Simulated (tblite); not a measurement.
## Saddle-point search of C$_{5}$H$_{12}$OSi

- system: C$_{5}$H$_{12}$OSi
- method: GFN2-xTB saddle search (eigenvector following) and harmonic vibrations, gas phase (tblite 0.8.0)

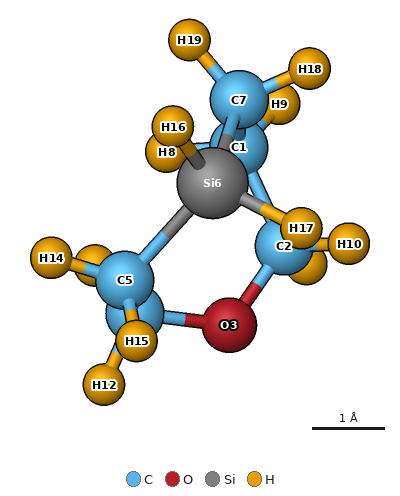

Fig. 1: The starting structure (ball-and-stick view, seen at a tilt; atoms are numbered from 1 in the order of the input). Bond lengths as drawn: C–C 1.53 Å, C–H 1.09 to 1.10 Å, C–O 1.41 to 1.43 Å, C–Si 1.90 to 1.91 Å and H–Si 1.47 Å.

### Results in brief

```tsv
quantity	value
outcome	converged
total energy	−614.9870 eV
point group	C1
hardware	1 CPU thread, shared host
wall time	2.6 s
peak memory	0.2 GiB
```

### Input file
```
{"job": {"xc": "GFN2-xTB", "basis": "xTB", "kind": "saddle"}, "charge": 0, "multiplicity": 1}
C     -1.559302    -0.129895     0.336649
C     -1.101861    -0.926375    -0.880808
O      0.191826    -1.524445    -0.865811
C      1.047934    -1.377224     0.241354
C      1.839528    -0.066675     0.275459
Si     0.806603     1.457644    -0.208530
C     -1.007928     1.297351     0.360067
H     -1.288378    -0.654961     1.252776
H     -2.651370    -0.095392     0.307679
H     -1.145161    -0.277206    -1.763814
H     -1.803184    -1.757430    -1.044385
H      1.738411    -2.223772     0.147382
H      0.506277    -1.506240     1.186746
H      2.274278     0.040931     1.269542
H      2.674559    -0.141438    -0.421607
H      1.384466     2.655956     0.412586
H      0.848074     1.603578    -1.669104
H     -1.620561     1.916184    -0.298532
H     -1.134210     1.709407     1.362352
```

The first line tells a small driver script what to run in tblite; the rest is the geometry in Å.

Launch command:
```bash
OMP_NUM_THREADS=1 python <driver script> task.json out
```

### Output
```
step      E/eV     max force
  0    -614.99062   0.1453
  1    -614.98736   0.0771
  2    -614.98672   0.0833
  3    -614.98668   0.0642
  4    -614.98702   0.0042
  5    -614.98702   0.0035
lowest wavenumbers (cm-1): -138.2 90.4 158.4 253.1 324.4 353.9
```

### Trajectory as extended XYZ (Å, eV, eV/Å), 6 frames, from step=0 to step=5
```
19
Properties=species:S:1:pos:R:3:forces:R:3 step=0 energy=-614.99062
C    -1.5593   -0.1299    0.3366    0.0260   0.0640  -0.0260
C    -1.1019   -0.9264   -0.8808   -0.0550  -0.1260   0.0470
O     0.1918   -1.5244   -0.8658    0.0690   0.1050  -0.0640
C     1.0479   -1.3772    0.2414   -0.0260  -0.0680   0.0420
C     1.8395   -0.0667    0.2755    0.0070  -0.0060   0.0020
Si    0.8066    1.4576   -0.2085    0.0070   0.0040  -0.0050
C    -1.0079    1.2974    0.3601    0.0050   0.0100   0.0050
H    -1.2884   -0.6550    1.2528    0.0040  -0.0070   0.0030
H    -2.6514   -0.0954    0.3077   -0.0150  -0.0040   0.0030
H    -1.1452   -0.2772   -1.7638   -0.0060   0.0030  -0.0260
H    -1.8032   -1.7574   -1.0444   -0.0100  -0.0070   0.0090
H     1.7384   -2.2238    0.1474   -0.0020   0.0140   0.0120
H     0.5063   -1.5062    1.1867    0.0000  -0.0050  -0.0120
H     2.2743    0.0409    1.2695   -0.0110   0.0140   0.0020
H     2.6746   -0.1414   -0.4216   -0.0020   0.0010  -0.0030
H     1.3845    2.6560    0.4126    0.0130  -0.0030   0.0100
H     0.8481    1.6036   -1.6691   -0.0100   0.0090  -0.0120
H    -1.6206    1.9162   -0.2985    0.0090   0.0090   0.0020
H    -1.1342    1.7094    1.3624   -0.0030  -0.0060   0.0100
19
Properties=species:S:1:pos:R:3:forces:R:3 step=1 energy=-614.98736
C    -1.5707   -0.1345    0.3174    0.0020   0.0110   0.0020
C    -1.0915   -0.9410   -0.8866    0.0020  -0.0290   0.0000
O     0.1901   -1.5651   -0.8304   -0.0030   0.0530   0.0260
C     1.0411   -1.3698    0.2740    0.0130  -0.0140   0.0140
C     1.8483   -0.0673    0.2357    0.0410  -0.0290   0.0080
Si    0.8069    1.4668   -0.2003    0.0130  -0.0010  -0.0100
C    -1.0054    1.2880    0.3719   -0.0080   0.0030   0.0040
H    -1.3360   -0.6699    1.2390   -0.0040   0.0090  -0.0180
H    -2.6619   -0.0863    0.2568    0.0160   0.0000   0.0000
H    -1.0985   -0.2915   -1.7729   -0.0040  -0.0140   0.0110
H    -1.8019   -1.7600   -1.0690    0.0100   0.0000   0.0060
H     1.7232   -2.2285    0.2312   -0.0210   0.0400   0.0030
H     0.4946   -1.4377    1.2243    0.0210   0.0020  -0.0550
H     2.3438    0.0516    1.2021   -0.0320  -0.0090  -0.0590
H     2.6392   -0.1667   -0.5117   -0.0530   0.0010   0.0560
H     1.3886    2.6452    0.4566   -0.0020  -0.0090  -0.0030
H     0.8322    1.6629   -1.6573    0.0000  -0.0010   0.0160
H    -1.6163    1.9299   -0.2666    0.0080  -0.0070   0.0100
H    -1.1257    1.6737    1.3860    0.0010  -0.0050  -0.0110
19
Properties=species:S:1:pos:R:3:forces:R:3 step=2 energy=-614.98672
C    -1.5746   -0.1370    0.3107    0.0010   0.0030   0.0020
C    -1.0844   -0.9434   -0.8894    0.0240  -0.0220  -0.0230
O     0.1820   -1.5964   -0.8055   -0.0410   0.0560   0.0460
C     1.0388   -1.3677    0.2879    0.0030  -0.0050  -0.0130
C     1.8465   -0.0674    0.2183    0.0020  -0.0230   0.0040
Si    0.8044    1.4700   -0.2020    0.0000  -0.0050  -0.0040
C    -1.0043    1.2835    0.3795   -0.0090   0.0030   0.0030
H    -1.3544   -0.6782    1.2323   -0.0020   0.0050  -0.0120
H    -2.6645   -0.0830    0.2371    0.0110   0.0000   0.0000
H    -1.0626   -0.2874   -1.7720    0.0050  -0.0240   0.0290
H    -1.8038   -1.7496   -1.0924    0.0260   0.0140   0.0010
H     1.7212   -2.2255    0.2626   -0.0040   0.0150   0.0020
H     0.4973   -1.4129    1.2417    0.0070   0.0050  -0.0310
H     2.3590    0.0574    1.1735   -0.0080  -0.0060  -0.0220
H     2.6223   -0.1764   -0.5409   -0.0200  -0.0020   0.0150
H     1.3890    2.6424    0.4620   -0.0010  -0.0010   0.0000
H     0.8226    1.6795   -1.6567    0.0000   0.0000   0.0060
H    -1.6177    1.9357   -0.2460    0.0060  -0.0080   0.0090
H    -1.1168    1.6564    1.3993    0.0010  -0.0050  -0.0120
19
Properties=species:S:1:pos:R:3:forces:R:3 step=3 energy=-614.98668
C    -1.5799   -0.1377    0.3052   -0.0090  -0.0020   0.0110
C    -1.0832   -0.9474   -0.8898   -0.0180   0.0260   0.0230
O     0.1879   -1.5825   -0.8054    0.0320  -0.0520  -0.0200
C     1.0377   -1.3605    0.2926    0.0100   0.0060   0.0250
C     1.8531   -0.0675    0.2135    0.0280   0.0030   0.0040
Si    0.8066    1.4688   -0.1994    0.0050   0.0020   0.0000
C    -1.0015    1.2794    0.3837   -0.0090   0.0010   0.0010
H    -1.3743   -0.6823    1.2285   -0.0020   0.0100  -0.0160
H    -2.6687   -0.0767    0.2186    0.0180  -0.0010   0.0040
H    -1.0690   -0.2988   -1.7754   -0.0050   0.0220  -0.0220
H    -1.7936   -1.7616   -1.0857   -0.0220  -0.0150  -0.0010
H     1.7137   -2.2239    0.2792   -0.0120   0.0140  -0.0020
H     0.4881   -1.3921    1.2415    0.0120  -0.0020  -0.0100
H     2.3795    0.0567    1.1611   -0.0110  -0.0020  -0.0190
H     2.6171   -0.1832   -0.5569   -0.0200   0.0020   0.0250
H     1.3882    2.6402    0.4693   -0.0010   0.0000  -0.0010
H     0.8215    1.6851   -1.6529    0.0000  -0.0020   0.0020
H    -1.6133    1.9399   -0.2345    0.0040  -0.0070   0.0060
H    -1.1099    1.6441    1.4068   -0.0010  -0.0020  -0.0080
19
Properties=species:S:1:pos:R:3:forces:R:3 step=4 energy=-614.98702
C    -1.5761   -0.1370    0.3090    0.0010   0.0000  -0.0010
C    -1.0840   -0.9450   -0.8890    0.0000   0.0020   0.0000
O     0.1838   -1.5904   -0.8053    0.0010  -0.0040   0.0010
C     1.0384   -1.3650    0.2891    0.0010   0.0010  -0.0010
C     1.8483   -0.0678    0.2167    0.0020   0.0010   0.0010
Si    0.8053    1.4696   -0.2006    0.0010   0.0000   0.0000
C    -1.0036    1.2823    0.3801    0.0010   0.0000   0.0000
H    -1.3601   -0.6785    1.2308    0.0000  -0.0010   0.0020
H    -2.6652   -0.0810    0.2316   -0.0010   0.0000   0.0000
H    -1.0656   -0.2923   -1.7726    0.0000   0.0010  -0.0010
H    -1.7995   -1.7545   -1.0887   -0.0010  -0.0010   0.0000
H     1.7187   -2.2240    0.2675    0.0010  -0.0010   0.0000
H     0.4941   -1.4060    1.2403   -0.0010   0.0010   0.0010
H     2.3659    0.0562    1.1684    0.0000   0.0000  -0.0010
H     2.6191   -0.1793   -0.5462   -0.0020   0.0000   0.0010
H     1.3887    2.6409    0.4666   -0.0010  -0.0010   0.0000
H     0.8235    1.6826   -1.6545    0.0000   0.0000   0.0010
H    -1.6162    1.9363   -0.2436   -0.0010   0.0010  -0.0010
H    -1.1154    1.6531    1.4003    0.0000   0.0000   0.0010
19
Properties=species:S:1:pos:R:3:forces:R:3 step=5 energy=-614.98702
C    -1.5756   -0.1367    0.3096   -0.0010   0.0000   0.0000
C    -1.0846   -0.9449   -0.8887   -0.0010   0.0010   0.0010
O     0.1842   -1.5887   -0.8069    0.0020  -0.0020  -0.0020
C     1.0386   -1.3653    0.2880    0.0000   0.0000   0.0020
C     1.8483   -0.0678    0.2179    0.0020   0.0010   0.0000
Si    0.8055    1.4695   -0.2001    0.0010   0.0000   0.0000
C    -1.0038    1.2828    0.3792    0.0000   0.0000   0.0000
H    -1.3582   -0.6777    1.2316    0.0000   0.0000   0.0000
H    -2.6650   -0.0814    0.2335    0.0000   0.0000   0.0000
H    -1.0682   -0.2926   -1.7725    0.0000   0.0010  -0.0020
H    -1.7996   -1.7552   -1.0870   -0.0010  -0.0010   0.0000
H     1.7191   -2.2242    0.2649   -0.0010   0.0000   0.0000
H     0.4942   -1.4080    1.2391    0.0000   0.0000   0.0000
H     2.3650    0.0555    1.1702   -0.0010   0.0000  -0.0020
H     2.6199   -0.1785   -0.5444   -0.0020   0.0000   0.0010
H     1.3886    2.6410    0.4669    0.0000   0.0000   0.0000
H     0.8246    1.6817   -1.6541    0.0000   0.0000   0.0000
H    -1.6161    1.9357   -0.2460    0.0000   0.0000   0.0000
H    -1.1169    1.6550    1.3988    0.0000   0.0000   0.0000
```

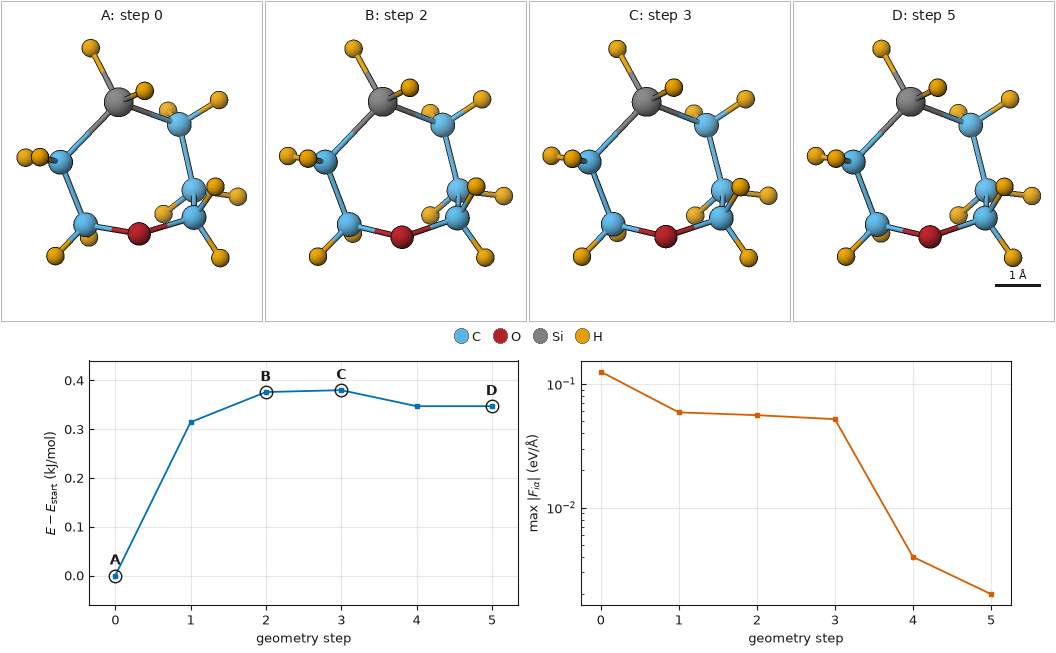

Fig. 2: Frames of the saddle-point search (ball-and-stick view, seen at a tilt) above the curves, on which the letters mark them (steps are counted from 0).

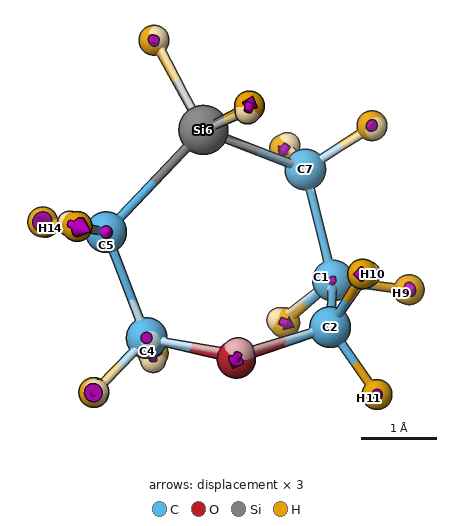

Fig. 3: Start (faint) and end (solid) with the displacements as pink arrows, magnified 3 times (ball-and-stick view, seen at a tilt). The two geometries are laid on each other by the best rigid fit. The energy rises by 0.35 kJ/mol in 5 geometry steps. Largest force component: 0.13 eV/Å at the start, 0.002 eV/Å at the end. The largest moves after the best rigid fit, 0.14 Å, are those of H14 and H15. By element the largest moves are H 0.14 Å, O 0.09 Å, C 0.06 Å, Si 0.01 Å. (Atoms are counted from 1 in the order of the input.)

Hardware used: one thread of Arm Neoverse V1. The machine was shared with other jobs.
